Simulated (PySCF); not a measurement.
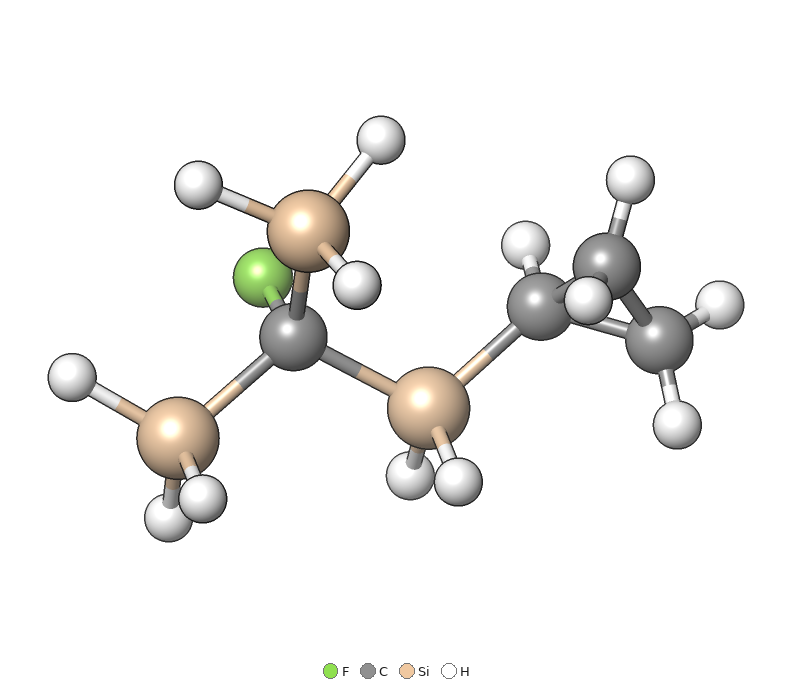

The geometry was computed by an optimisation with PBE0-D3(BJ)/def2-SVP. No frequency run is at hand to confirm it as a minimum. Properties computed with PBE0/pcSseg-1 in dimethylsulfoxide (IEF-PCM) (PySCF 2.14.0).

Computed properties:

The species is C4H13FSi3 (`FC([SiH3])([SiH3])[SiH2]C1CC1`).
- dipole moment: 2.13 D
- HOMO energy (Kohn–Sham orbital): −7.90 eV
- LUMO energy (Kohn–Sham orbital): 0.04 eV
- HOMO–LUMO gap: 7.94 eV

Cost: the PBE0/pcSseg-1 NMR shielding run behind this (21 atoms in its input) took 55 s on one thread (processor not recorded).
